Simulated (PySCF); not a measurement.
NMR shielding calculation, with input and output: CH$_{2}$O$_{2}$

System: CH$_{2}$O$_{2}$, SMILES O=CO.
Method: GIAO PBE0/pcSseg-1 NMR shielding, non-relativistic, gas phase (PySCF 2.14.0).

The run did not end well. The geometry comes from this level: GFN2-xTB, MD frame at 11700 fs, 400 K.

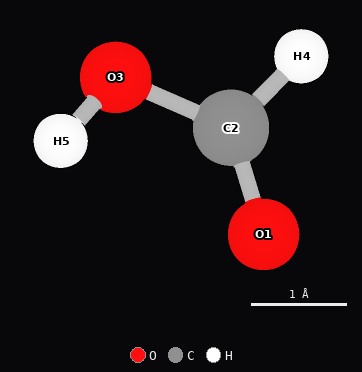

Fig. 1: The structure (ball-and-stick view, seen at a tilt; atoms are numbered from 1 in the order of the input). Bond lengths as drawn: C–H 1.07 Å, C–O 1.19 to 1.34 Å and H–O 0.98 Å.

The input
```
{"job": {"kind": "nmr", "xc": "PBE0", "basis": "pcSseg-1", "pop": false, "scf": {"max_cycle": 3}}, "charge": 0, "multiplicity": 1}
O     -4.056058     9.936524    -1.286562
C     -3.815335     8.779987    -1.131319
O     -4.334470     7.744478    -1.811783
H     -2.969445     8.491508    -0.541789
H     -4.913505     8.077920    -2.528440
```

The first line tells a small driver script what to run in PySCF; the rest is the geometry in Å.

Command:
```bash
OMP_NUM_THREADS=1 python <driver script> task.json out
```

Output
```
final grid: 44368 points
cycle   1  E = -189.4012040350  dE =  5.326e-01  |g| = 8.672e-01  |ddm| = 1.889e+00
cycle   2  E = -189.1018078100  dE =  2.994e-01  |g| = 1.537e+00  |ddm| = 1.284e+00
cycle   3  E = -189.5260110889  dE = -4.242e-01  |g| = 2.630e-01  |ddm| = 9.352e-01
SCF not converged, last energy = -189.5260110889
```

Outcome

| quantity | value |
| --- | --- |
| outcome | not converged |
| total energy | −189.526011 hartree |
| HOMO | −8.58 eV |
| LUMO | −0.02 eV |
| dipole moment | 2.43 D |
| hardware | 1 CPU thread, shared host |
| peak memory | 0.35 GiB |

Some settings of this run were drawn to be unusual or wrong. The run did not converge. At least one of its steps failed, so the values that rest on that step are not results.

The PySCF run behind this (5 atoms in its input, 3 SCF iterations) lasted 0.4 s of wall time on one thread of Intel Xeon Platinum 8581C. The machine was shared, so the time is rough.
